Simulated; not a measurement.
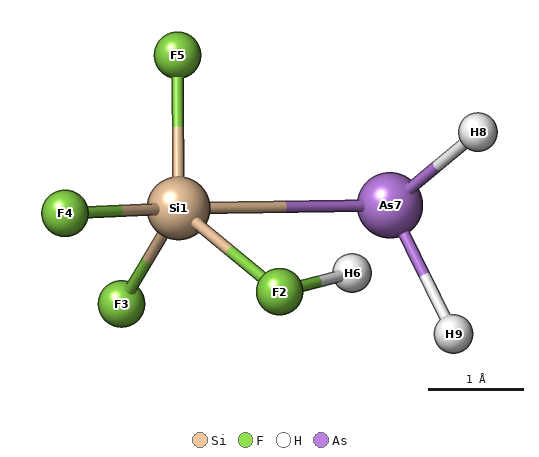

The input geometry (ball-and-stick view, seen at a tilt; atoms are numbered from 1 in the order of the input).

# Run report: SiAsH$_{3}$F$_{4}$, molecular dynamics (part 1 of 3)

The run: molecular dynamics of SiAsH$_{3}$F$_{4}$. Method and program: RKS PBE-D4/def2-SVP.

It belongs to a series of runs on one base structure; here: dynamics from the highest image of the converged band. Figures and captions count atoms from 1; the log counts them from 0 in places.

## Log
```
Engine: dft, aarch64-unknown-linux-gnu
Functional definition: PBE
  parameter kappa = 0.804
  parameter beta = 0.06672455060314922
  exchange = pbe_x(kappa = kappa, mu = beta*pi^2/3)
  correlation = pbe_c(beta = beta)
1325 factors; their error is unknown
mean field evaluation 1: about -79592.2885 eV, gradient 5.7e1 eV
mean field evaluation 2: about -79578.2615 eV, gradient 1.1e2 eV
mean field evaluation 4: about -79597.1378 eV, gradient 4.2e0 eV
mean field evaluation 8: about -79597.0777 eV, gradient 1.4e-1 eV
mean field evaluation 16: about -79597.0778 eV, gradient 5.4e-5 eV
mean field -79597.07776662 eV, -2925.1386550862 hartree, gradient 5.4e-5 eV, S^2 0.000000; 0 other end points of the search recorded, 0 dependent functions left out
the calculation of the forces begins
reference -79597.07779604 eV, -2925.1386561674 hartree; 43, 43 occupied and 78, 78 virtual orbitals, 1325 factors
md step     0: t =     0.00 fs  T =   100.0 K  F+E_penalty+E_count = -79597.29504877 eV  E_kin = 0.090482 eV  conserved = -79597.20456677 eV  (27 SCF iters)
these checks for a lower state are left out or cut short: starts, cluster_reference, orbital_swaps, neighbouring_geometries, increment
1325 factors; their error is unknown
mean field -79597.07755743 eV, -2925.1386473984 hartree, gradient 1.4e-5 eV, S^2 0.000000; 0 other end points of the search recorded, 0 dependent functions left out
the calculation of the forces begins
reference -79597.07758684 eV, -2925.1386484795 hartree; 43, 43 occupied and 78, 78 virtual orbitals, 1325 factors
md step     1: t =     0.50 fs  T =    99.8 K  F+E_penalty+E_count = -79597.29487998 eV  E_kin = 0.090314 eV  conserved = -79597.20456620 eV  (31 SCF iters)
[... from here on the SCF iterations and repeated set-up lines of each step are left out, up to the last step ...]
md step     2: t =     1.00 fs  T =    99.2 K  F+E_penalty+E_count = -79597.29427896 eV  E_kin = 0.089715 eV  conserved = -79597.20456374 eV  (31 SCF iters)
md step     3: t =     1.50 fs  T =    98.1 K  F+E_penalty+E_count = -79597.29328314 eV  E_kin = 0.088723 eV  conserved = -79597.20456005 eV  (31 SCF iters)
md step     4: t =     2.00 fs  T =    96.6 K  F+E_penalty+E_count = -79597.29194963 eV  E_kin = 0.087394 eV  conserved = -79597.20455545 eV  (31 SCF iters)
md step     5: t =     2.50 fs  T =    94.8 K  F+E_penalty+E_count = -79597.29035038 eV  E_kin = 0.085800 eV  conserved = -79597.20455031 eV  (31 SCF iters)
md step     6: t =     3.00 fs  T =    92.9 K  F+E_penalty+E_count = -79597.28856621 eV  E_kin = 0.084021 eV  conserved = -79597.20454502 eV  (31 SCF iters)
md step     7: t =     3.50 fs  T =    90.8 K  F+E_penalty+E_count = -79597.28668145 eV  E_kin = 0.082141 eV  conserved = -79597.20454054 eV  (31 SCF iters)
md step     8: t =     4.00 fs  T =    88.7 K  F+E_penalty+E_count = -79597.28477593 eV  E_kin = 0.080240 eV  conserved = -79597.20453589 eV  (24 SCF iters)
md step     9: t =     4.50 fs  T =    86.6 K  F+E_penalty+E_count = -79597.28292409 eV  E_kin = 0.078392 eV  conserved = -79597.20453194 eV  (23 SCF iters)
md step    10: t =     5.00 fs  T =    84.7 K  F+E_penalty+E_count = -79597.28118869 eV  E_kin = 0.076660 eV  conserved = -79597.20452882 eV  (23 SCF iters)
md step    11: t =     5.50 fs  T =    83.0 K  F+E_penalty+E_count = -79597.27961926 eV  E_kin = 0.075093 eV  conserved = -79597.20452662 eV  (23 SCF iters)
md step    12: t =     6.00 fs  T =    81.5 K  F+E_penalty+E_count = -79597.27825092 eV  E_kin = 0.073726 eV  conserved = -79597.20452531 eV  (23 SCF iters)
md step    13: t =     6.50 fs  T =    80.2 K  F+E_penalty+E_count = -79597.27710460 eV  E_kin = 0.072580 eV  conserved = -79597.20452481 eV  (23 SCF iters)
md step    14: t =     7.00 fs  T =    79.2 K  F+E_penalty+E_count = -79597.27618820 eV  E_kin = 0.071663 eV  conserved = -79597.20452502 eV  (23 SCF iters)
md step    15: t =     7.50 fs  T =    78.4 K  F+E_penalty+E_count = -79597.27549843 eV  E_kin = 0.070973 eV  conserved = -79597.20452577 eV  (23 SCF iters)
md step    16: t =     8.00 fs  T =    77.9 K  F+E_penalty+E_count = -79597.27502316 eV  E_kin = 0.070496 eV  conserved = -79597.20452692 eV  (23 SCF iters)
md step    17: t =     8.50 fs  T =    77.6 K  F+E_penalty+E_count = -79597.27474398 eV  E_kin = 0.070216 eV  conserved = -79597.20452832 eV  (23 SCF iters)
md step    18: t =     9.00 fs  T =    77.5 K  F+E_penalty+E_count = -79597.27463871 eV  E_kin = 0.070109 eV  conserved = -79597.20453007 eV  (23 SCF iters)
md step    19: t =     9.50 fs  T =    77.5 K  F+E_penalty+E_count = -79597.27468261 eV  E_kin = 0.070151 eV  conserved = -79597.20453160 eV  (23 SCF iters)
md step    20: t =    10.00 fs  T =    77.7 K  F+E_penalty+E_count = -79597.27485149 eV  E_kin = 0.070318 eV  conserved = -79597.20453306 eV  (28 SCF iters)
md step    21: t =    10.50 fs  T =    78.0 K  F+E_penalty+E_count = -79597.27512222 eV  E_kin = 0.070588 eV  conserved = -79597.20453449 eV  (23 SCF iters)
md step    22: t =    11.00 fs  T =    78.4 K  F+E_penalty+E_count = -79597.27547354 eV  E_kin = 0.070938 eV  conserved = -79597.20453562 eV  (23 SCF iters)
md step    23: t =    11.50 fs  T =    78.9 K  F+E_penalty+E_count = -79597.27588775 eV  E_kin = 0.071351 eV  conserved = -79597.20453648 eV  (23 SCF iters)
md step    24: t =    12.00 fs  T =    79.4 K  F+E_penalty+E_count = -79597.27635121 eV  E_kin = 0.071814 eV  conserved = -79597.20453701 eV  (23 SCF iters)
md step    25: t =    12.50 fs  T =    79.9 K  F+E_penalty+E_count = -79597.27685551 eV  E_kin = 0.072318 eV  conserved = -79597.20453713 eV  (23 SCF iters)
md step    26: t =    13.00 fs  T =    80.5 K  F+E_penalty+E_count = -79597.27739896 eV  E_kin = 0.072862 eV  conserved = -79597.20453692 eV  (23 SCF iters)
md step    27: t =    13.50 fs  T =    81.2 K  F+E_penalty+E_count = -79597.27798774 eV  E_kin = 0.073451 eV  conserved = -79597.20453659 eV  (31 SCF iters)
md step    28: t =    14.00 fs  T =    81.9 K  F+E_penalty+E_count = -79597.27863573 eV  E_kin = 0.074101 eV  conserved = -79597.20453503 eV  (31 SCF iters)
md step    29: t =    14.50 fs  T =    82.7 K  F+E_penalty+E_count = -79597.27936842 eV  E_kin = 0.074836 eV  conserved = -79597.20453285 eV  (31 SCF iters)
md step    30: t =    15.00 fs  T =    83.7 K  F+E_penalty+E_count = -79597.28022140 eV  E_kin = 0.075691 eV  conserved = -79597.20453034 eV  (31 SCF iters)
md step    31: t =    15.50 fs  T =    84.8 K  F+E_penalty+E_count = -79597.28123968 eV  E_kin = 0.076713 eV  conserved = -79597.20452685 eV  (30 SCF iters)
md step    32: t =    16.00 fs  T =    86.2 K  F+E_penalty+E_count = -79597.28247909 eV  E_kin = 0.077956 eV  conserved = -79597.20452282 eV  (31 SCF iters)
md step    33: t =    16.50 fs  T =    87.8 K  F+E_penalty+E_count = -79597.28400369 eV  E_kin = 0.079485 eV  conserved = -79597.20451836 eV  (31 SCF iters)
md step    34: t =    17.00 fs  T =    89.9 K  F+E_penalty+E_count = -79597.28588466 eV  E_kin = 0.081371 eV  conserved = -79597.20451356 eV  (31 SCF iters)
md step    35: t =    17.50 fs  T =    92.5 K  F+E_penalty+E_count = -79597.28819819 eV  E_kin = 0.083690 eV  conserved = -79597.20450818 eV  (30 SCF iters)
md step    36: t =    18.00 fs  T =    95.6 K  F+E_penalty+E_count = -79597.29102514 eV  E_kin = 0.086522 eV  conserved = -79597.20450308 eV  (30 SCF iters)
md step    37: t =    18.50 fs  T =    99.4 K  F+E_penalty+E_count = -79597.29444750 eV  E_kin = 0.089949 eV  conserved = -79597.20449865 eV  (30 SCF iters)
md step    38: t =    19.00 fs  T =   103.9 K  F+E_penalty+E_count = -79597.29854503 eV  E_kin = 0.094052 eV  conserved = -79597.20449342 eV  (29 SCF iters)
md step    39: t =    19.50 fs  T =   109.3 K  F+E_penalty+E_count = -79597.30339772 eV  E_kin = 0.098909 eV  conserved = -79597.20448905 eV  (29 SCF iters)
md step    40: t =    20.00 fs  T =   115.6 K  F+E_penalty+E_count = -79597.30907800 eV  E_kin = 0.104593 eV  conserved = -79597.20448548 eV  (30 SCF iters)
md step    41: t =    20.50 fs  T =   122.9 K  F+E_penalty+E_count = -79597.31564893 eV  E_kin = 0.111166 eV  conserved = -79597.20448312 eV  (29 SCF iters)
md step    42: t =    21.00 fs  T =   131.2 K  F+E_penalty+E_count = -79597.32315822 eV  E_kin = 0.118676 eV  conserved = -79597.20448258 eV  (29 SCF iters)
md step    43: t =    21.50 fs  T =   140.5 K  F+E_penalty+E_count = -79597.33163060 eV  E_kin = 0.127146 eV  conserved = -79597.20448461 eV  (29 SCF iters)
md step    44: t =    22.00 fs  T =   150.9 K  F+E_penalty+E_count = -79597.34105817 eV  E_kin = 0.136568 eV  conserved = -79597.20449011 eV  (29 SCF iters)
md step    45: t =    22.50 fs  T =   162.3 K  F+E_penalty+E_count = -79597.35138846 eV  E_kin = 0.146889 eV  conserved = -79597.20449985 eV  (29 SCF iters)
md step    46: t =    23.00 fs  T =   174.6 K  F+E_penalty+E_count = -79597.36251285 eV  E_kin = 0.157998 eV  conserved = -79597.20451518 eV  (29 SCF iters)
md step    47: t =    23.50 fs  T =   187.6 K  F+E_penalty+E_count = -79597.37425398 eV  E_kin = 0.169717 eV  conserved = -79597.20453648 eV  (29 SCF iters)
md step    48: t =    24.00 fs  T =   200.9 K  F+E_penalty+E_count = -79597.38636011 eV  E_kin = 0.181796 eV  conserved = -79597.20456385 eV  (29 SCF iters)
md step    49: t =    24.50 fs  T =   214.3 K  F+E_penalty+E_count = -79597.39850761 eV  E_kin = 0.193912 eV  conserved = -79597.20459591 eV  (29 SCF iters)
md step    50: t =    25.00 fs  T =   227.3 K  F+E_penalty+E_count = -79597.41032147 eV  E_kin = 0.205691 eV  conserved = -79597.20463030 eV  (29 SCF iters)
md step    51: t =    25.50 fs  T =   239.6 K  F+E_penalty+E_count = -79597.42141661 eV  E_kin = 0.216755 eV  conserved = -79597.20466204 eV  (29 SCF iters)
md step    52: t =    26.00 fs  T =   250.6 K  F+E_penalty+E_count = -79597.43146901 eV  E_kin = 0.226784 eV  conserved = -79597.20468490 eV  (29 SCF iters)
md step    53: t =    26.50 fs  T =   260.4 K  F+E_penalty+E_count = -79597.44031069 eV  E_kin = 0.235619 eV  conserved = -79597.20469146 eV  (29 SCF iters)
md step    54: t =    27.00 fs  T =   269.0 K  F+E_penalty+E_count = -79597.44803667 eV  E_kin = 0.243363 eV  conserved = -79597.20467399 eV  (28 SCF iters)
md step    55: t =    27.50 fs  T =   276.8 K  F+E_penalty+E_count = -79597.45510166 eV  E_kin = 0.250471 eV  conserved = -79597.20463052 eV  (29 SCF iters)
md step    56: t =    28.00 fs  T =   284.9 K  F+E_penalty+E_count = -79597.46235545 eV  E_kin = 0.257793 eV  conserved = -79597.20456293 eV  (29 SCF iters)
md step    57: t =    28.50 fs  T =   294.5 K  F+E_penalty+E_count = -79597.47099218 eV  E_kin = 0.266510 eV  conserved = -79597.20448212 eV  (29 SCF iters)
md step    58: t =    29.00 fs  T =   307.2 K  F+E_penalty+E_count = -79597.48237571 eV  E_kin = 0.277970 eV  conserved = -79597.20440531 eV  (29 SCF iters)
md step    59: t =    29.50 fs  T =   324.3 K  F+E_penalty+E_count = -79597.49776357 eV  E_kin = 0.293409 eV  conserved = -79597.20435422 eV  (29 SCF iters)
md step    60: t =    30.00 fs  T =   346.6 K  F+E_penalty+E_count = -79597.51798364 eV  E_kin = 0.313637 eV  conserved = -79597.20434645 eV  (29 SCF iters)
md step    61: t =    30.50 fs  T =   374.4 K  F+E_penalty+E_count = -79597.54316990 eV  E_kin = 0.338780 eV  conserved = -79597.20438966 eV  (29 SCF iters)
md step    62: t =    31.00 fs  T =   406.9 K  F+E_penalty+E_count = -79597.57265190 eV  E_kin = 0.368174 eV  conserved = -79597.20447796 eV  (30 SCF iters)
md step    63: t =    31.50 fs  T =   442.6 K  F+E_penalty+E_count = -79597.60504984 eV  E_kin = 0.400456 eV  conserved = -79597.20459342 eV  (30 SCF iters)
md step    64: t =    32.00 fs  T =   479.5 K  F+E_penalty+E_count = -79597.63855205 eV  E_kin = 0.433840 eV  conserved = -79597.20471193 eV  (30 SCF iters, 3 dispersion substeps)
md step    65: t =    32.50 fs  T =   515.5 K  F+E_penalty+E_count = -79597.67128745 eV  E_kin = 0.466477 eV  conserved = -79597.20481075 eV  (30 SCF iters, 3 dispersion substeps)
md step    66: t =    33.00 fs  T =   549.1 K  F+E_penalty+E_count = -79597.70168177 eV  E_kin = 0.496808 eV  conserved = -79597.20487359 eV  (30 SCF iters, 3 dispersion substeps)
md step    67: t =    33.50 fs  T =   578.9 K  F+E_penalty+E_count = -79597.72871212 eV  E_kin = 0.523818 eV  conserved = -79597.20489403 eV  (30 SCF iters, 3 dispersion substeps)
md step    68: t =    34.00 fs  T =   604.7 K  F+E_penalty+E_count = -79597.75201777 eV  E_kin = 0.547144 eV  conserved = -79597.20487402 eV  (30 SCF iters, 3 dispersion substeps)
md step    69: t =    34.50 fs  T =   626.7 K  F+E_penalty+E_count = -79597.77187857 eV  E_kin = 0.567057 eV  conserved = -79597.20482165 eV  (30 SCF iters, 3 dispersion substeps)
md step    70: t =    35.00 fs  T =   645.8 K  F+E_penalty+E_count = -79597.78909692 eV  E_kin = 0.584350 eV  conserved = -79597.20474731 eV  (30 SCF iters, 3 dispersion substeps)
md step    71: t =    35.50 fs  T =   663.3 K  F+E_penalty+E_count = -79597.80483227 eV  E_kin = 0.600169 eV  conserved = -79597.20466314 eV  (30 SCF iters, 3 dispersion substeps)
md step    72: t =    36.00 fs  T =   680.6 K  F+E_penalty+E_count = -79597.82041861 eV  E_kin = 0.615839 eV  conserved = -79597.20457929 eV  (30 SCF iters, 3 dispersion substeps)
md step    73: t =    36.50 fs  T =   699.2 K  F+E_penalty+E_count = -79597.83719676 eV  E_kin = 0.632692 eV  conserved = -79597.20450466 eV  (29 SCF iters, 3 dispersion substeps)
md step    74: t =    37.00 fs  T =   720.5 K  F+E_penalty+E_count = -79597.85636768 eV  E_kin = 0.651921 eV  conserved = -79597.20444702 eV  (29 SCF iters, 3 dispersion substeps)
md step    75: t =    37.50 fs  T =   745.4 K  F+E_penalty+E_count = -79597.87886938 eV  E_kin = 0.674458 eV  conserved = -79597.20441187 eV  (29 SCF iters, 3 dispersion substeps)
md step    76: t =    38.00 fs  T =   774.6 K  F+E_penalty+E_count = -79597.90528106 eV  E_kin = 0.700877 eV  conserved = -79597.20440397 eV  (29 SCF iters, 3 dispersion substeps)
md step    77: t =    38.50 fs  T =   808.3 K  F+E_penalty+E_count = -79597.93574974 eV  E_kin = 0.731324 eV  conserved = -79597.20442595 eV  (29 SCF iters, 3 dispersion substeps)
md step    78: t =    39.00 fs  T =   846.0 K  F+E_penalty+E_count = -79597.96994904 eV  E_kin = 0.765470 eV  conserved = -79597.20447873 eV  (29 SCF iters, 3 dispersion substeps)
md step    79: t =    39.50 fs  T =   886.9 K  F+E_penalty+E_count = -79598.00707515 eV  E_kin = 0.802516 eV  conserved = -79597.20455891 eV  (28 SCF iters, 3 dispersion substeps)
md step    80: t =    40.00 fs  T =   929.7 K  F+E_penalty+E_count = -79598.04590086 eV  E_kin = 0.841241 eV  conserved = -79597.20465951 eV  (28 SCF iters, 3 dispersion substeps)
md step    81: t =    40.50 fs  T =   972.7 K  F+E_penalty+E_count = -79598.08489689 eV  E_kin = 0.880129 eV  conserved = -79597.20476777 eV  (28 SCF iters, 3 dispersion substeps)
md step    82: t =    41.00 fs  T =  1014.1 K  F+E_penalty+E_count = -79598.12243479 eV  E_kin = 0.917570 eV  conserved = -79597.20486516 eV  (26 SCF iters, 3 dispersion substeps)
md step    83: t =    41.50 fs  T =  1052.3 K  F+E_penalty+E_count = -79598.15706650 eV  E_kin = 0.952135 eV  conserved = -79597.20493156 eV  (26 SCF iters, 3 dispersion substeps)
md step    84: t =    42.00 fs  T =  1086.3 K  F+E_penalty+E_count = -79598.18783882 eV  E_kin = 0.982892 eV  conserved = -79597.20494648 eV  (26 SCF iters, 3 dispersion substeps)
md step    85: t =    42.50 fs  T =  1115.9 K  F+E_penalty+E_count = -79598.21458532 eV  E_kin = 1.009686 eV  conserved = -79597.20489900 eV  (26 SCF iters, 3 dispersion substeps)
md step    86: t =    43.00 fs  T =  1142.0 K  F+E_penalty+E_count = -79598.23808720 eV  E_kin = 1.033294 eV  conserved = -79597.20479304 eV  (25 SCF iters, 3 dispersion substeps)
md step    87: t =    43.50 fs  T =  1166.4 K  F+E_penalty+E_count = -79598.26000835 eV  E_kin = 1.055359 eV  conserved = -79597.20464982 eV  (25 SCF iters, 3 dispersion substeps)
md step    88: t =    44.00 fs  T =  1191.4 K  F+E_penalty+E_count = -79598.28255468 eV  E_kin = 1.078047 eV  conserved = -79597.20450798 eV  (25 SCF iters, 3 dispersion substeps)
md step    89: t =    44.50 fs  T =  1219.6 K  F+E_penalty+E_count = -79598.30789305 eV  E_kin = 1.103482 eV  conserved = -79597.20441142 eV  (25 SCF iters, 3 dispersion substeps)
md step    90: t =    45.00 fs  T =  1252.3 K  F+E_penalty+E_count = -79598.33749889 eV  E_kin = 1.133106 eV  conserved = -79597.20439313 eV  (25 SCF iters, 3 dispersion substeps)
md step    91: t =    45.50 fs  T =  1290.0 K  F+E_penalty+E_count = -79598.37166656 eV  E_kin = 1.167204 eV  conserved = -79597.20446209 eV  (25 SCF iters, 3 dispersion substeps)
md step    92: t =    46.00 fs  T =  1331.5 K  F+E_penalty+E_count = -79598.40937848 eV  E_kin = 1.204778 eV  conserved = -79597.20460058 eV  (27 SCF iters, 3 dispersion substeps)
md step    93: t =    46.50 fs  T =  1374.6 K  F+E_penalty+E_count = -79598.44858006 eV  E_kin = 1.243811 eV  conserved = -79597.20476930 eV  (27 SCF iters, 3 dispersion substeps)
md step    94: t =    47.00 fs  T =  1416.7 K  F+E_penalty+E_count = -79598.48675303 eV  E_kin = 1.281827 eV  conserved = -79597.20492608 eV  (27 SCF iters, 3 dispersion substeps)
md step    95: t =    47.50 fs  T =  1455.0 K  F+E_penalty+E_count = -79598.52155251 eV  E_kin = 1.316514 eV  conserved = -79597.20503802 eV  (25 SCF iters, 3 dispersion substeps)
md step    96: t =    48.00 fs  T =  1487.8 K  F+E_penalty+E_count = -79598.55130429 eV  E_kin = 1.346214 eV  conserved = -79597.20509047 eV  (25 SCF iters, 3 dispersion substeps)
md step    97: t =    48.50 fs  T =  1514.3 K  F+E_penalty+E_count = -79598.57524196 eV  E_kin = 1.370157 eV  conserved = -79597.20508472 eV  (25 SCF iters, 3 dispersion substeps)
```

Cost: the PBE-D4/def2-SVP dynamics run behind this (9 atoms in its input) needed 6.2 min (wall time) on 4 threads of Arm Neoverse N1, with a peak memory of 0.21 GiB. Command: `dft run input.yaml --threads 4 --pin off --max-ram 5120MiB --backend cpu --events-out ev --progress --plain --runs-dir out`. The host was shared, and the program was a development build.
